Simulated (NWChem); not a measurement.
**SiNH3Cl (SMILES [NH][SiH2]Cl): levels of theory compared**

Wanted: a comparison of 6 runs (UPBE/DGauss-DZVP, UPBE/MIDI!, UPBE/MINI, UPBE/SBKJC-VDZ, UPBE/jorge-DZP, UPBE/LANL2DZ) of SiNH3Cl. 

The calculation is run with NWChem 7.3.0.

### Step 1. The structure to begin with

The species is SiNH3Cl (6 atoms), meant as a doublet with charge 0. SMILES: `[NH][SiH2]Cl`. Geometry: relaxed at PBE0-D4/def2-TZVP. This is one conformer, not always the lowest.

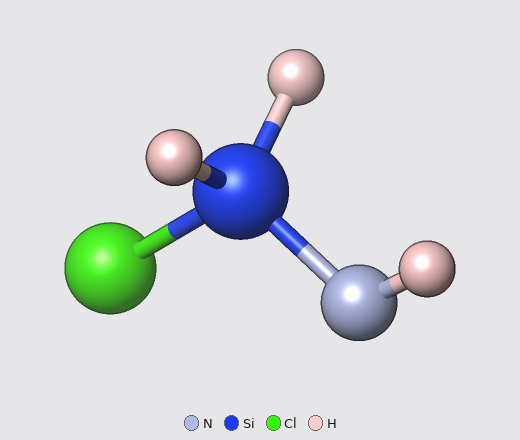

Viewed from a chosen angle; nitrogen light blue, silicon blue, chlorine green, hydrogen pink.

### Step 2. The response to a field at UPBE/DGauss-DZVP (run 1)

File run.nw:

```
start run
memory stack 880 mb heap 220 mb global 1100 mb

geometry units angstroms noautosym nocenter noautoz
   N    -1.120700   -0.619300   -0.515800
   Si    0.327700    0.083100    0.143100
   Cl    1.532200   -1.405400    0.854900
   H    -1.761400    0.086800   -0.887700
   H     1.072900    0.808700   -0.916500
   H    -0.008600    0.982100    1.275900
end

basis spherical bse
   * library DGauss-DZVP
end

dft
   xc xpbe96 cpbe96
   mult 2
   grid fine
   convergence energy 1e-08
   iterations 100
   mulliken
   print low
end

property
   response 1 0
end

task dft property
```

Started as:

```bash
nwchem run.nw > run.out
```

What it wrote:

```text
[...]
 d= 0,ls=0.0,diis     1   -805.6841284759 -9.46D+02  1.15D-02  1.02D-01     1.1
[...]
 d= 0,ls=0.0,diis    11   -805.7445375307 -6.28D-09  1.09D-06  2.81D-09     9.2
[...]
         Total DFT energy =     -805.744537530659
      One electron energy =    -1391.927737720682
           Coulomb energy =      502.299987503392
    Exchange-Corr. energy =      -56.637115502684
 Nuclear repulsion energy =      140.520328189315
[...]
      Total Density - Mulliken Population Analysis
     ---------------------------------------------
    Atom       Charge   Shell Charges
 -----------   ------   -------------------------------------------------------
    1 N    7     7.55   2.00  0.92  0.85  2.73  1.03  0.02
    2 Si  14    13.60   2.00  2.00  0.91  0.26  5.98  2.07  0.11  0.26
    3 Cl  17    17.22   2.00  2.00  1.14  0.80  5.99  3.87  1.40  0.02
    4 H    1     0.65   0.54  0.12
    5 H    1     0.99   0.55  0.44
    6 H    1     0.99   0.55  0.44
[...]
      <S2> =      0.7528 (Exact =     0.7500)
[...]
 Anisotropic =      15.1024842
[...]
```

It took 33 s on 1 thread of AMD EPYC 9R45 (Zen 5), shared host; peak memory 0.12 GiB.

### Step 3. The response to a field at UPBE/MIDI! (run 2)

File geom.xyz:

```xyz
6
ClH3NSi
N     -1.120700    -0.619300    -0.515800
Si     0.327700     0.083100     0.143100
Cl     1.532200    -1.405400     0.854900
H     -1.761400     0.086800    -0.887700
H      1.072900     0.808700    -0.916500
H     -0.008600     0.982100     1.275900
```

File geom.nw:

```
start geom
title "ClH3NSi"
memory stack 880 mb heap 220 mb global 1100 mb

geometry units angstrom noautosym nocenter noautoz
load geom.xyz
end

basis spherical bse
* library "MIDI!"
end

dft
xc xpbe96 cpbe96
mult 2
grid fine
convergence energy 1e-08
iterations 100
mulliken
print low
end

property
response 1 0
end

task dft property
```

Started as:

```bash
nwchem geom.nw > geom.out
```

What it wrote:

```text
[...]
 d= 0,ls=0.0,diis     1   -801.7544540303 -9.42D+02  9.62D-03  1.07D-01     0.7
[...]
 d= 0,ls=0.0,diis    11   -801.8093243054 -2.15D-09  3.12D-07  1.85D-10     6.1
[...]
         Total DFT energy =     -801.809324305353
      One electron energy =    -1387.837354927265
           Coulomb energy =      502.121829334784
    Exchange-Corr. energy =      -56.614126902186
 Nuclear repulsion energy =      140.520328189315
[...]
      Total Density - Mulliken Population Analysis
     ---------------------------------------------
    Atom       Charge   Shell Charges
 -----------   ------   -------------------------------------------------------
    1 N    7     7.46   1.99  0.94  0.86  1.59  2.06  0.02
    2 Si  14    13.42   2.00  1.96  0.75  0.40  5.84  1.61  0.57  0.29
    3 Cl  17    17.34   2.00  2.00  1.19  0.78  5.97  2.91  2.48  0.02
    4 H    1     0.71   0.53  0.18
    5 H    1     1.04   0.53  0.50
    6 H    1     1.04   0.53  0.50
[...]
      <S2> =      0.7528 (Exact =     0.7500)
[...]
 Anisotropic =      11.6278431
[...]
```

Run time: 23 s. Hardware: 1 thread of AMD EPYC 9R45 (Zen 5), shared host; peak memory 0.12 GiB.

Runs 3 to 5 aren't shown in full; the table further down has their settings and results.

### Step 4. The response to a field at UPBE/LANL2DZ (core potential) (run 6)

File input.nw:

```
start input
title "ClH3NSi polarizability"
memory stack 880 mb heap 220 mb global 1100 mb
charge 0
geometry noautosym nocenter noautoz
N    -1.120700   -0.619300   -0.515800
Si    0.327700    0.083100    0.143100
Cl    1.532200   -1.405400    0.854900
H    -1.761400    0.086800   -0.887700
H     1.072900    0.808700   -0.916500
H    -0.008600    0.982100    1.275900
end
basis spherical bse
N library LANL2DZ
Si library LANL2DZ
Cl library LANL2DZ
H library LANL2DZ
end
ecp bse
Si library LANL2DZ
Cl library LANL2DZ
end
dft
xc xpbe96 cpbe96
mult 2
grid fine
convergence energy 1e-08
iterations 100
mulliken
noprint "final vectors analysis"
end
property
response 1 0
end
task dft property
```

Started as:

```bash
nwchem input.nw > input.out
```

What it wrote:

```text
[...]
          Wavefunction type:  spin polarized.
          No. of atoms     :     6
          No. of electrons :    21
[...]
          Charge           :     0
          Spin multiplicity:     2
[...]
          AO basis - number of functions:    31
[...]
              XC Information
              --------------
          PerdewBurkeErnzerhof Exchange Functional  1.000
            Perdew 1991 LDA Correlation Functional  1.000 local
           PerdewBurkeErnz. Correlation Functional  1.000 non-local
[...]
 d= 0,ls=0.0,diis     1    -75.1856515101 -1.14D+02  2.38D-02  6.87D-02     0.5
[...]
 d= 0,ls=0.0,diis    11    -75.2481053516 -2.56D-09  9.61D-07  6.45D-10     3.9
[...]
         Total DFT energy =      -75.248105351598
      One electron energy =     -182.396604273038
           Coulomb energy =       80.708426655403
    Exchange-Corr. energy =      -11.986041633892
 Nuclear repulsion energy =       38.426113899930
[...]
      Total Density - Mulliken Population Analysis
     ---------------------------------------------
    Atom       Charge   Shell Charges
 -----------   ------   -------------------------------------------------------
    1 N    7     7.57   2.00  0.89  0.95  2.80  0.94
    2 Si   4     3.39   0.72  0.56  1.63  0.49
    3 Cl   7     7.26   1.18  0.81  2.61  2.67
    4 H    1     0.72   0.50  0.22
    5 H    1     1.03   0.49  0.54
    6 H    1     1.03   0.49  0.54
[...]
      <S2> =      0.7527 (Exact =     0.7500)
[...]
 Anisotropic =      17.7603583
[...]
```

Wall time 12 s (1 thread of AMD EPYC 9R45 (Zen 5), shared host); peak memory 0.12 GiB.

### Step 5. All runs side by side

| run | level | core potential | energy (Eh) | ⟨S²⟩ | mean polarisability (bohr³) | wall time |
| --- | --- | --- | --- | --- | --- | --- |
| 1 | UPBE/DGauss-DZVP | – | -805.744538 | 0.753 | 38.6 | 33 s |
| 2 | UPBE/MIDI! | – | -801.809324 | 0.753 | 35.0 | 23 s |
| 3 | UPBE/MINI | – | -801.506971 | 0.753 | 27.2 | 8.1 s |
| 4 | UPBE/SBKJC-VDZ (core potential) | SBKJC-VDZ | -30.377241 | 0.753 | 35.4 | 12 s |
| 5 | UPBE/jorge-DZP | – | -805.843650 | 0.753 | 41.1 | 52 s |
| 6 | UPBE/LANL2DZ (core potential) | LANL2DZ | -75.248105 | 0.753 | 33.9 | 12 s |

### Step 6. Summary of results

| quantity | value |
| --- | --- |
| run 6: total energy | -75.24811 Eh |
| run 6: dipole moment | 3.72 D |
| run 6: ⟨S²⟩ | 0.753 |
| run 6: mean static polarisability | 33.9 bohr³ |

In words: Some runs of one species differ in core potentials or relativity; totals across that change don't compare. In run 3 the basis is minimal, so the values are rough. All runs together took 2.3 min, the longest 52 s.
